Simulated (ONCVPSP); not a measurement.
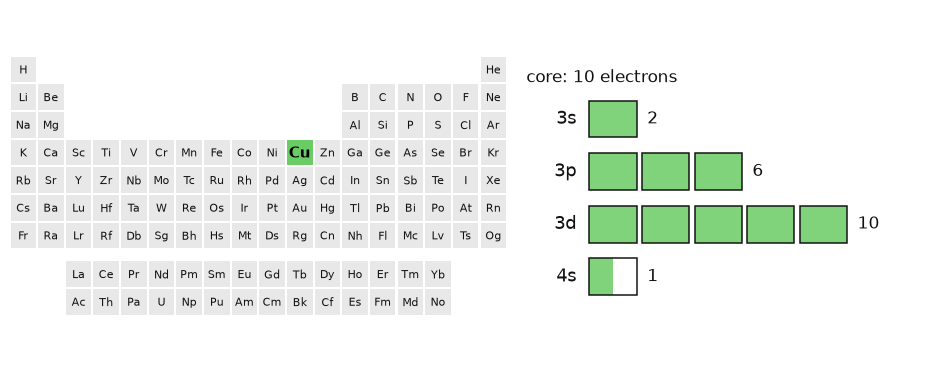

**Figure 1.** Left, the place of copper in the periodic table; right, the valence shells of the reference configuration: a box for each of the 2l + 1 orbitals, shaded by the share of the shell that is filled, with the electron count at the right.

**Pseudopotential generation for Cu**

Copper (Cu, Z = 29), core [Ne], reference valence 3s2 3p6 3d10 4s1, valence charge 19. Computed at this level: ONCV potential, PBE, fully relativistic, made with ONCVPSP 4.0.1.

**Key numbers**

- outcome: generated
- cutoffs needed: 76 Ha and 478 Ha (the cutoffs at which the residual kinetic energy of the hardest occupied pseudo-wave falls to 1 and 0.1 mHa per electron)
- ghost test: no bound ghost flagged; no localised positive-energy state flagged
- configuration tests: 1 of 4 tests not solved
- largest excitation error among the tests solved: +4.0 meV (all-electron minus pseudo) for 3s2 3p6 3d10 4s0
- range over which the phases arctan(r R′/R) at the test radius agree within 0.05 rad (a looser test near the poles than one of phase shifts): s: over the whole range computed; p3/2: over the whole range computed; p1/2: over the whole range computed; d5/2: up to about 2.8 Ha; d3/2: up to about 2.8 Ha; f7/2: not judged, local potential alone; f5/2: not judged, local potential alone
- hardware: 1 CPU thread, shared host
- wall time: 6.2 s

**Remarks**

Warnings of the program, in the generation or the tests: wellstate: negative energy specified for n= 4 l= 1; psatom_r: WARNING lschvkbb convergence error n,l,kap,iter= 1 0 -1; psatom_r: WARNING lschvkbb convergence error n,l,kap,iter= 2 0 -1.

**Input file**
```
# ATOM AND REFERENCE CONFIGURATION
# atsym  z   nc   nv     iexc    psfile
  Cu 29.00    3    4        4      upf
#
#   n    l    f
    1    0    2.00
    2    0    2.00
    2    1    6.00
    3    0    2.00
    3    1    6.00
    3    2   10.00
    4    0    1.00
#
# PSEUDOPOTENTIAL AND OPTIMIZATION
# lmax
    2
#
#   l,   rc,      ep,       ncon, nbas, qcut
    0    1.20    0.00    5    8    7.70
    1    0.70    0.00    4    9   12.00
    2    1.20    0.00    4    8   14.20
#
# LOCAL POTENTIAL
# lloc, lpopt,  rc(5),   dvloc0
    4    3    0.65    3.00
#
# VANDERBILT-KLEINMAN-BYLANDER PROJECTORs
# l, nproj, debl
    0    2    3.20
    1    2    1.85
    2    1    1.00
#
# MODEL CORE CHARGE
# icmod, fcfact, rcfact
    0    0.00    0.00
#
# LOG DERIVATIVE ANALYSIS
# epsh1, epsh2, depsh
   -6.00    5.00    0.04
#
# OUTPUT GRID
# rlmax, drl
    6.00    0.01
#
# TEST CONFIGURATIONS
# ncnf
    4
# nvcnf
#   n    l    f
    4
    3    0    2.00
    3    1    6.00
    3    2   10.00
    4    0    0.00
#
    4
    3    0    2.00
    3    1    6.00
    3    2    9.00
    4    0    0.00
#
    4
    3    0    2.00
    3    1    6.00
    3    2    8.00
    4    0    0.00
#
    4
    3    0    2.00
    3    1    6.00
    3    2    9.00
    4    0    1.00
#
```

Run as:
```bash
oncvpspr.x < Cu.dat > Cu.out
```

**The program's output (extracts)**
```
ONCVPSP  (Optimized Norm-Conservinng Vanderbilt PSeudopotential)
relativistic version 4.0.1

#   n    l    f        energy (Ha)
    1    0    2.00    -3.2519160D+02
    2    0    2.00    -3.9031786D+01
    2    1    6.00    -3.3438077D+01    -3.4191300D+01
    3    0    2.00    -4.2141460D+00
    3    1    6.00    -2.6194913D+00    -2.7143233D+00
    3    2   10.00    -1.8126036D-01    -1.9118204D-01
    4    0    1.00    -1.6941213D-01

Reference configufation results
  iterations    32
  all-electron total energy (Ha)   -1.65490175D+03

Begin loop to  construct optimized pseudo wave functions
and semi-local pseudopoentials for all angular momenta

Calculating optimized projector #   1

 for l=   0

    Fraction of norm inside rc  0.947229
    Optimizing pswf for qcut=   7.71 a_B^-1,  ecut=  29.75 Ha
    Residual kinetic energy error=  2.64D-03 Ha

    Energy error per electron        Cutoff
         Ha          eV             Ha
         0.01000     0.27211       20.34
         0.00100     0.02721       60.44
         0.00010     0.00272      112.58
         0.00001     0.00027      128.89

Calculating optimized projector #   2

 for l=   0

    Fraction of norm inside rc  0.030933
    Optimizing pswf for qcut=   7.71 a_B^-1,  ecut=  29.75 Ha
    Residual kinetic energy error=  5.20D-04 Ha

    Energy error per electron        Cutoff
         Ha          eV             Ha
         0.01000     0.27211        8.75
         0.00100     0.02721       25.68
         0.00010     0.00272       59.96
         0.00001     0.00027      125.41

WARNING wellstate: negative energy specified for n= 4 l=  1
WARNING scattering state with energy  0.25000000
WARNING will be used for the first projector

   Wellstate for l =  1  n =  4 kap= -2
     eigenvalue =   0.2500
     asymptotic potential =   0.7500
     half-point radius =  3.6661

Calculating optimized projector #   1

 for l=   1

    Fraction of norm inside rc  0.482763
    Optimizing pswf for qcut=  12.02 a_B^-1,  ecut=  72.24 Ha
    Residual kinetic energy error=  1.21D-03 Ha

    Energy error per electron        Cutoff
         Ha          eV             Ha
         0.01000     0.27211       33.29
         0.00100     0.02721       75.90
         0.00010     0.00272      474.45
         0.00001     0.00027      572.21

Calculating optimized projector #   2

 for l=   1

    Fraction of norm inside rc  0.027299
    Optimizing pswf for qcut=  12.02 a_B^-1,  ecut=  72.24 Ha
    Residual kinetic energy error=  1.02D-04 Ha

    Energy error per electron        Cutoff
         Ha          eV             Ha
         0.01000     0.27211       24.09
         0.00100     0.02721       33.83
         0.00010     0.00272       72.30
         0.00001     0.00027      468.28

   Wellstate for l =  1  n =  4 kap=  1
     eigenvalue =  -0.8643

Calculating optimized projector #   1

 for l=   1

    Fraction of norm inside rc  0.496976
    Optimizing pswf for qcut=  12.02 a_B^-1,  ecut=  72.24 Ha
    Residual kinetic energy error=  1.18D-03 Ha

    Energy error per electron        Cutoff
         Ha          eV             Ha
         0.01000     0.27211       34.14
         0.00100     0.02721       75.63
         0.00010     0.00272      477.72
         0.00001     0.00027      573.64

Calculating optimized projector #   2

 for l=   1

    Fraction of norm inside rc  0.027253
    Optimizing pswf for qcut=  12.02 a_B^-1,  ecut=  72.24 Ha
    Residual kinetic energy error=  9.62D-05 Ha

    Energy error per electron        Cutoff
         Ha          eV             Ha
         0.01000     0.27211       24.69
         0.00100     0.02721       34.71
         0.00010     0.00272       71.60
         0.00001     0.00027      448.76

Calculating optimized projector #   1

 for l=   2

    Fraction of norm inside rc  0.702177
    Optimizing pswf for qcut=  14.21 a_B^-1,  ecut= 100.91 Ha
    Residual kinetic energy error=  1.34D-05 Ha

    Energy error per electron        Cutoff
         Ha          eV             Ha
         0.01000     0.27211       62.42
         0.00100     0.02721       74.46
         0.00010     0.00272       84.97
         0.00001     0.00027      183.96

Calculating optimized projector #   1

 for l=   2

    Fraction of norm inside rc  0.708628
    Optimizing pswf for qcut=  14.21 a_B^-1,  ecut= 100.91 Ha
    Residual kinetic energy error=  1.10D-05 Ha

    Energy error per electron        Cutoff
         Ha          eV             Ha
         0.01000     0.27211       62.90
         0.00100     0.02721       75.03
         0.00010     0.00272       85.38
         0.00001     0.00027      128.29

Construct Vanderbilt / Kleinmman-Bylander projectors

B matrix Hermiticity error, ll=  0  kap= -1
   1   2    4.1999D-04

  Orthonormal projector coefficients  1.7656E+01  4.0798E+00

B matrix Hermiticity error, ll=  1  kap= -2
   1   2    3.4305D-04

  Orthonormal projector coefficients  1.3623E+01  4.2840E+00

B matrix Hermiticity error, ll=  1  kap=  1
   1   2    3.5945D-04

  Orthonormal projector coefficients  1.2771E+01  4.0584E+00

 Orthonormal scalar projector coefficients, l =  1
  1.3327E+01  4.2066E+00  1.3343E-02  3.8540E-04

 Orthonormal spin-orbit projector coefficients, l =  1
  9.1603E-01 -3.5587E-01  1.7776E-01 -1.9901E-02

 Orthonormal scalar projector coefficients, l =  2
 -5.0792E+00 -1.9825E-04

 Orthonormal spin-orbit projector coefficients, l =  2
  4.5405E-02 -1.4784E-02

Pseudoatom total energy -194.843391

Diagnostic tests using Vanderbilt-Kleinman-Bylander pseudopotentials
  relativistic with J = L +/- 1/2 projectors

   l  kap   rcore       rmatch      e in        delta e    norm test   slope test

   0  -1   1.2000741   1.2365110  -4.2141460   0.0000075   1.0002350   1.0002179
   0  -1   1.2000741   1.2365110  -0.1694121   0.0000054   1.0000504   1.0000408

   1  -2   0.7004704   0.7217382  -2.6194913  -0.0001735   1.0002221   1.0004282
   1   1   0.7004704   0.7217382  -2.7143233   0.0000975   1.0002404   1.0002385
   1  -2   0.7004704   0.7217382   0.2500000   0.0000754   1.0005498   1.0005498
   1   1   0.7004704   0.7217382   0.2436117   0.0001100   1.0005590   1.0005590

   2  -3   1.2000741   1.2365110  -0.1812604  -0.0000111   0.9999948   1.0000311
   2   2   1.2000741   1.2365110  -0.1911820   0.0000097   1.0000076   0.9999747

Diagnostic tests using Vanderbilt-Kleinman-Bylander pseudopotentials
  relativistic with scalar and spin-orbit non-local projectors

   l  kap   rcore       rmatch      e in        delta e    norm test   slope test

   0  -1   1.2000741   1.2365110  -4.2141460   0.0000075   1.0002350   1.0002179
   0  -1   1.2000741   1.2365110  -0.1694121   0.0000054   1.0000504   1.0000408

   1  -2   0.7004704   0.7217382  -2.6194913  -0.0002487   1.0002184   1.0003540
   1   1   0.7004704   0.7217382  -2.7143233   0.0000208   1.0002371   1.0001711
   1  -2   0.7004704   0.7217382   0.2500000  -0.0000594   1.0005472   1.0005472
   1   1   0.7004704   0.7217382   0.2436117  -0.0000223   1.0005562   1.0005562

   2  -3   1.2000741   1.2365110  -0.1812604  -0.0000069   0.9999938   1.0000367
   2   2   1.2000741   1.2365110  -0.1911820   0.0000138   1.0000066   0.9999800

Ghost test for J = L + 1/2

 Testing for bound ghosts
   n   l    E NL Schr. Eq   E Basis Diag.   E Cutoff

   1   0       -4.214138       -4.214134    183.39
   2   0       -0.169407        0.035368    183.39

   2   1       -2.619665       -2.600987    803.24

   3   2       -0.181271       -0.171107    179.21

 Testing for highly-localized positive-energy ghosts
       l    <radius>/rc     E Basis Diag.   E Cutoff

Ghost test for J = L - 1/2

 Testing for bound ghosts
   n   l    E NL Schr. Eq   E Basis Diag.   E Cutoff

   1   0       -4.214138       -4.214134    183.39
   2   0       -0.169407        0.035368    183.39

   2   1       -2.714226       -2.697501    803.24

   3   2       -0.191172       -0.181557    179.21

 Testing for highly-localized positive-energy ghosts
       l    <radius>/rc     E Basis Diag.   E Cutoff

Test configuration 0

   n   l kap    f        eae           eps        diff
   1   0  -1  2.0000 -325.19160415
   2   0  -1  2.0000  -39.03178581
   2   1  -2  4.0000  -33.43807701
   2   1   1  2.0000  -34.19129961
   3   0  -1  2.0000   -4.21414598   -4.21413845    7.53E-06
   3   1  -2  4.0000   -2.61949127   -2.61966478   -1.74E-04
   3   1   1  2.0000   -2.71432327   -2.71422578    9.75E-05
   3   2  -3  6.0000   -0.18126036   -0.18127147   -1.11E-05
   3   2   2  4.0000   -0.19118204   -0.19117239    9.65E-06
   4   0  -1  1.0000   -0.16941213   -0.16940671    5.41E-06

    Total energies and differences
      AE_ref= -1.65490175E+03  AE_tst= -1.65490175E+03  dif=  0.00E+00
      PS_ref= -1.94843391E+02  PS_tst= -1.94843391E+02  dif=  8.53E-14
      PSP excitation error= -8.53E-14

Test configuration 1

   n   l kap    f        eae           eps        diff
   1   0  -1  2.0000 -325.50908220
   2   0  -1  2.0000  -39.33946007
   2   1  -2  4.0000  -33.74655174
   2   1   1  2.0000  -34.49987238
   3   0  -1  2.0000   -4.53081605   -4.52991337    9.03E-04
   3   1  -2  4.0000   -2.93744643   -2.93700483    4.42E-04
   3   1   1  2.0000   -3.03195818   -3.03127973    6.78E-04
   3   2  -3  6.0000   -0.49794900   -0.49792728    2.17E-05
   3   2   2  4.0000   -0.50798003   -0.50794782    3.22E-05
   4   0  -1  0.0000   -0.43700004   -0.43700004    0.00E+00

    Total energies and differences
      AE_ref= -1.65490175E+03  AE_tst= -1.65460222E+03  dif=  3.00E-01
      PS_ref= -1.94843391E+02  PS_tst= -1.94544004E+02  dif=  2.99E-01
      PSP excitation error=  1.47E-04

Test configuration 2

   n   l kap    f        eae           eps        diff
   1   0  -1  2.0000 -326.13458332
   2   0  -1  2.0000  -39.97739873
   2   1  -2  4.0000  -34.38313064
   2   1   1  2.0000  -35.13629560
   3   0  -1  2.0000   -5.15414111   -5.15503169   -8.91E-04
   3   1  -2  4.0000   -3.55529871   -3.55633463   -1.04E-03
   3   1   1  2.0000   -3.65091150   -3.65170561   -7.94E-04
   3   2  -3  5.4000   -1.08433512   -1.08478289   -4.48E-04
   3   2   2  3.6000   -1.09536238   -1.09579997   -4.38E-04
   4   0  -1  0.0000   -0.82109860   -0.82109860    0.00E+00

    Total energies and differences
      AE_ref= -1.65490175E+03  AE_tst= -1.65381824E+03  dif=  1.08E+00
      PS_ref= -1.94843391E+02  PS_tst= -1.93759811E+02  dif=  1.08E+00
      PSP excitation error= -6.54E-05

Test configuration 3

psatom_r: WARNING lschvkbb convergence error n,l,kap,iter=   3   2  -3


ea(ii),et,emin,emax -1.812715E-01 -1.993986E-01 -1.993986E-01 -1.993986E-01

psatom_r: WARNING lschvkbb convergence error n,l,kap,iter=   1   0  -1


ea(ii),et,emin,emax -4.238997E+00 -3.815097E+00 -3.815097E+00 -3.815097E+00

psatom_r: WARNING lschvkbb convergence error n,l,kap,iter=   2   1  -2


ea(ii),et,emin,emax -2.643805E+00 -2.379425E+00 -2.379425E+00 -2.379425E+00

psatom_r: WARNING lschvkbb convergence error n,l,kap,iter=   3   2  -3


ea(ii),et,emin,emax -1.812715E-01 -1.631443E-01 -1.631443E-01 -1.631443E-01

psatom_r: WARNING lschvkbb convergence error n,l,kap,iter=   2   0  -1


ea(ii),et,emin,emax -1.801472E-01 -1.621325E-01 -1.621325E-01 -1.621325E-01
run_config_r: WARNING for fully non-local PS atom,
 WARNING no output for configuration 4

Test configuration 4

   n   l kap    f        eae           eps        diff
   1   0  -1  2.0000 -325.72946972
   2   0  -1  2.0000  -39.58373761
   2   1  -2  4.0000  -33.98857166
   2   1   1  2.0000  -34.74162284
   3   0  -1  2.0000   -4.75369438   -4.75495918   -1.26E-03
   3   1  -2  4.0000   -3.15446816   -3.15569154   -1.22E-03
   3   1   1  2.0000   -3.25023470   -3.25116653   -9.32E-04
   3   2  -3  5.4000   -0.68859334   -0.68873522   -1.42E-04
   3   2   2  3.6000   -0.69948176   -0.69959914   -1.17E-04
   4   0  -1  1.0000   -0.49957030   -0.49966857   -9.83E-05

    Total energies and differences
      AE_ref= -1.65490175E+03  AE_tst= -1.65447614E+03  dif=  4.26E-01
      PS_ref= -1.94843391E+02  PS_tst= -1.94417775E+02  dif=  4.26E-01
      PSP excitation error= -6.90E-06
```

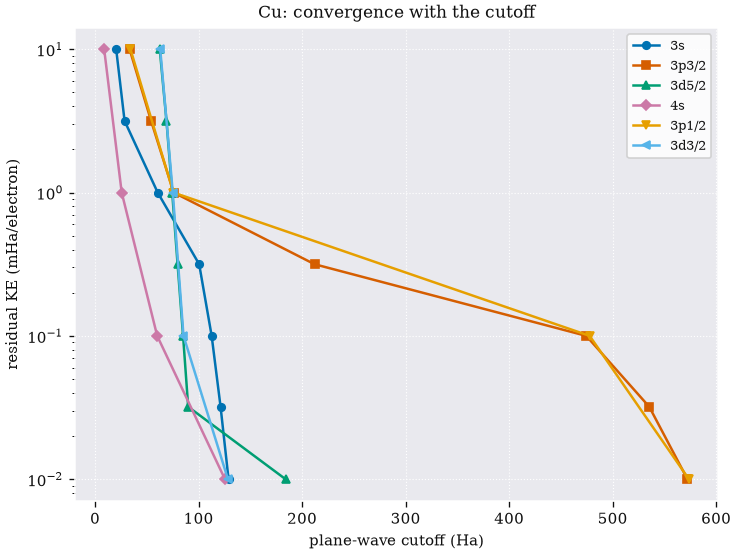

**Figure 2.** Residual kinetic energy of the pseudo-waves (the first of each channel, and further valence shells) beyond the plane-wave cutoff, as the generator prints it.

- Cutoffs for 1 mHa per electron: 3p3/2: 76 Ha; 3p1/2: 76 Ha; 3d3/2: 75 Ha; 3d5/2: 74 Ha; 3s: 60 Ha; 4s: 26 Ha.
- Cutoffs for the occupied states: 76 Ha for 1 mHa and 478 Ha for 0.1 mHa per electron. The first is set by 3p3/2.

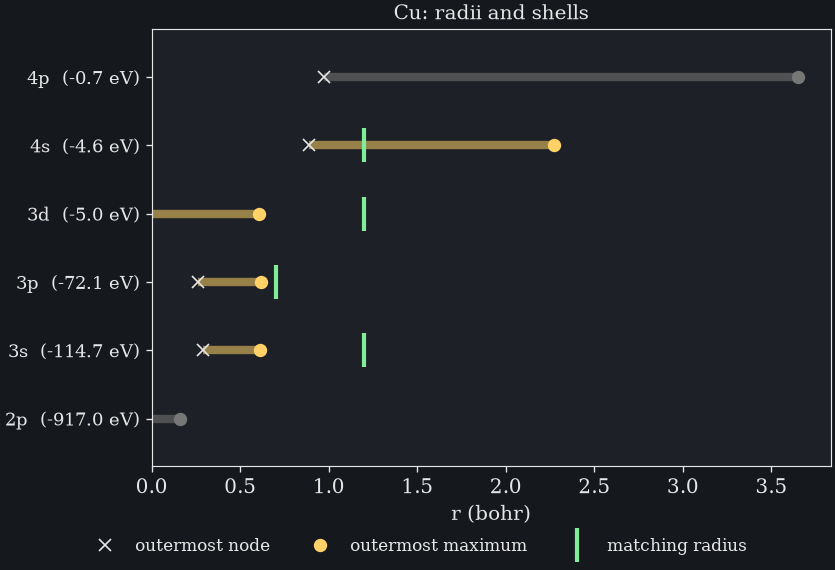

**Figure 3.** Outer shells of the all-electron reference atom: each bar runs from the outermost node (or the nucleus) to the outermost maximum of u(r); the tick is the radius chosen for the pseudo-wave. Shells without a tick have no pseudo-wave of their own. Levels, nodes and maxima are from ld1.x, scalar-relativistic.

- Radii against the shells: 3s: 1.20 bohr, outside the maximum; 3p: 0.70 bohr, outside the maximum; 3d: 1.20 bohr, outside the maximum; 4s: 1.20 bohr, between node and maximum.

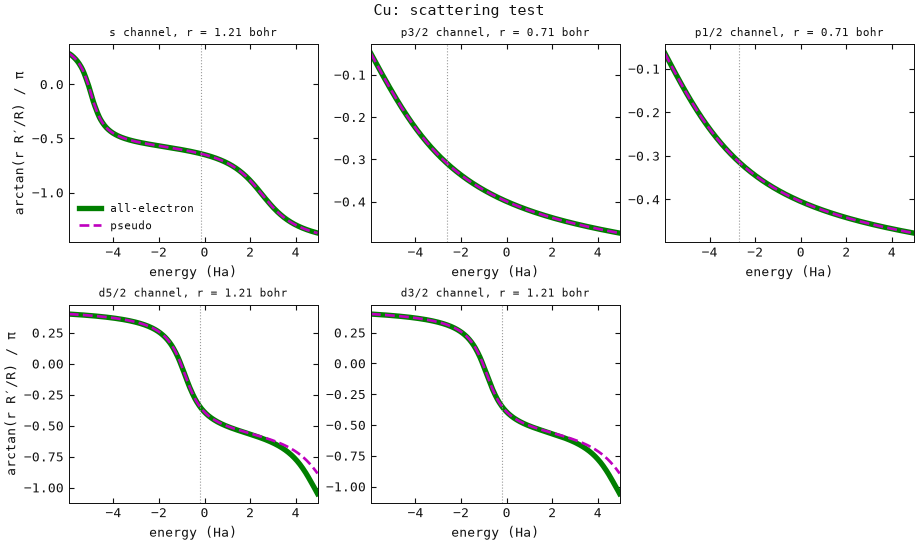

**Figure 4.** Unwrapped phase arctan(r R′/R) in units of π against energy, all-electron (solid) and pseudo (dashed); the pseudo phase is matched to the all-electron one at the reference energy. Here R(r) is the radial function. The dotted line marks the reference energy of the channel. Not drawn: f7/2: not judged; f5/2: not judged.

- Ghost states: the plot shows none: the two phases stay within 0.52 rad of each other in all channels drawn. The separate test gives: no bound ghost flagged; no localised positive-energy state flagged.
- Range over which the phases agree within 0.05 rad: s: over the whole range drawn; p3/2: over the whole range drawn; p1/2: over the whole range drawn; d5/2: up to about 2.8 Ha; d3/2: up to about 2.8 Ha.
- Poles, where the radial function vanishes at the test radius: s: all-electron at -3.5 Ha, pseudo at -3.5 Ha; p3/2: all-electron at no energy in the range, pseudo at no energy in the range; p1/2: all-electron at no energy in the range, pseudo at no energy in the range; d5/2: all-electron at 0.9 Ha, pseudo at 0.9 Ha; d3/2: all-electron at 0.9 Ha, pseudo at 0.9 Ha.

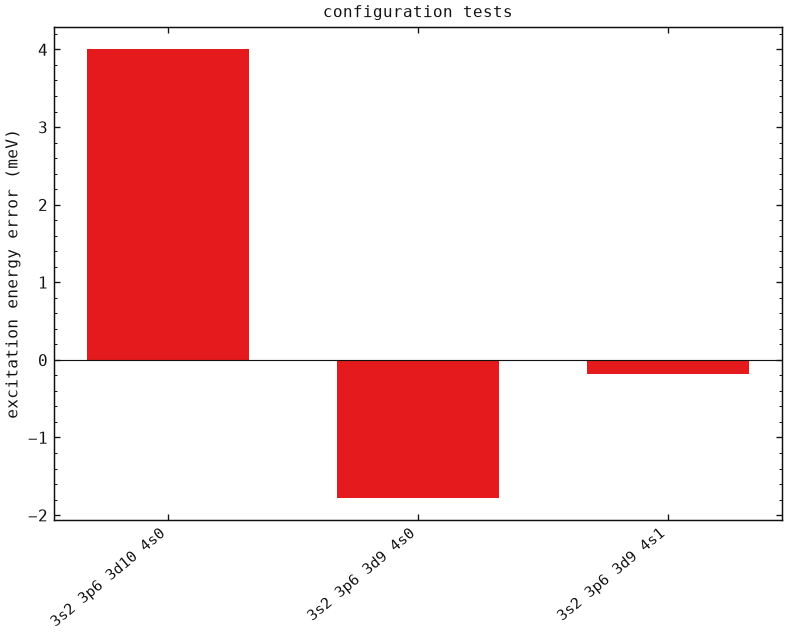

**Figure 5.** Errors, all-electron minus pseudo, of the energies of valence configurations relative to the unpolarised reference 3s2 3p6 3d10 4s1. Not all tests gave a result: 1 of 4 tests not solved.

- Worst configuration: 3s2 3p6 3d10 4s0 (charge +1): the error is +4.0 meV on an all-electron energy of +8.15 eV relative to the reference, or 0.049 %.
- Configurations within 10 meV and within 50 meV: 3 and 3 of 3.
